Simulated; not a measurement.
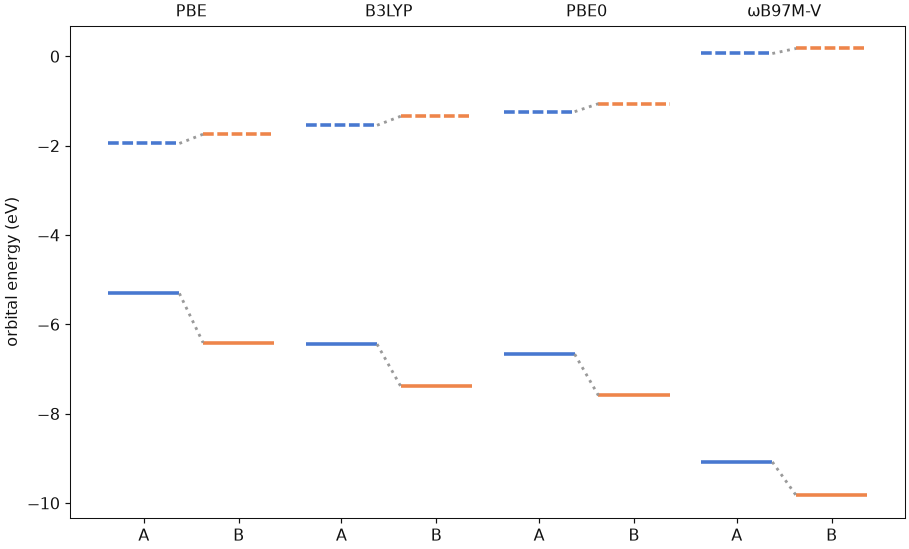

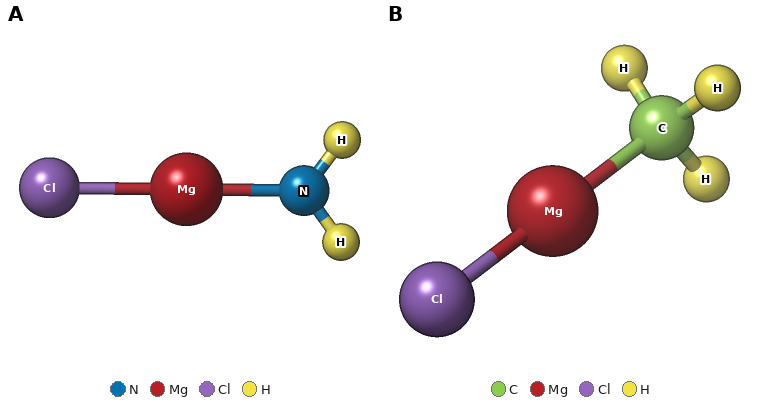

One change: A, MgNH₂Cl (SMILES [NH2][Mg][Cl]), becomes B, CH₃ClMg (SMILES [CH3][Mg][Cl]). NH₂ on Mg is replaced by CH₃. HOMO (solid) and LUMO (dashed) computed in def2-TZVPP at PBE0-D4/def2-TZVP geometries, both minima by their frequencies, gas phase. Empty levels above zero depend strongly on the basis.

### What does the change do to HOMO and LUMO?

PBE: the HOMO falls by 1.11 eV, the LUMO rises by 0.21 eV, and the separation goes from 3.36 to 4.67 eV. B3LYP: the HOMO falls by 0.95 eV, the LUMO rises by 0.20 eV, and the separation goes from 4.90 to 6.05 eV. PBE0: the HOMO falls by 0.93 eV, the LUMO rises by 0.18 eV, and the separation goes from 5.43 to 6.53 eV. ωB97M-V: the HOMO falls by 0.75 eV, the LUMO rises by 0.11 eV, and the separation goes from 9.14 to 10.00 eV.

### Do the functionals agree on the effect?

They agree on the direction for both levels; the HOMO shift lies between −1.11 and −0.75 eV and the LUMO shift between 0.11 and 0.21 eV, while the separations themselves differ by up to 5.8 eV between functionals.
